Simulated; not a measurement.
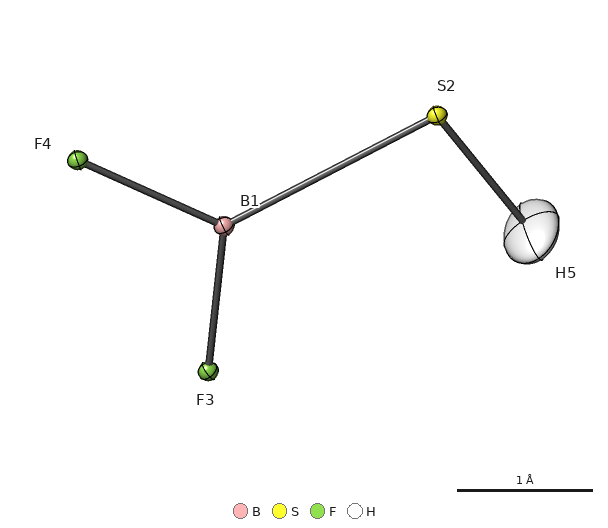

Displacement ellipsoids at the 50 % level, from the internal vibrations of the free molecule (harmonic, no overall translation or rotation; no half-axis is drawn under 0.075 Å). Vibrations computed with RKS PBE0-D4/def2-TZVP. Temperature: 200 K.

Which atom moves most?

Answer. H5, with U_eq = 0.0260 Å².

Does H5 move more along its bond or across it?

Answer. Across it: the root-mean-square amplitude is 0.080 Å along the bond and up to 0.221 Å across, since bending and torsion are softer than stretching.

List U_eq and the three principal root-mean-square amplitudes for each kind of atom.

```json
{"atom": "B1", "U_eq (Å²)": "0.0017", "rms amplitudes (Å)": "0.035, 0.040, 0.048"}
{"atom": "S2", "U_eq (Å²)": "0.00039", "rms amplitudes (Å)": "0.009, 0.020, 0.027"}
{"atom": "F3", "U_eq (Å²)": "0.00091", "rms amplitudes (Å)": "0.012, 0.029, 0.042"}
{"atom": "F4", "U_eq (Å²)": "0.00093", "rms amplitudes (Å)": "0.012, 0.029, 0.042"}
{"atom": "H5", "U_eq (Å²)": "0.0260", "rms amplitudes (Å)": "0.079, 0.152, 0.221"}
```

The PBE0-D4/def2-TZVP vibrational analysis behind this (5 atoms in its input) took 18 s of wall time on 4 threads of Arm Neoverse V2. Command: `dft run in.yaml --threads 4 --pin off --events-out ev --progress --plain --max-ram 9574MiB`. The host was shared, so the time is rough. The program was a development build.
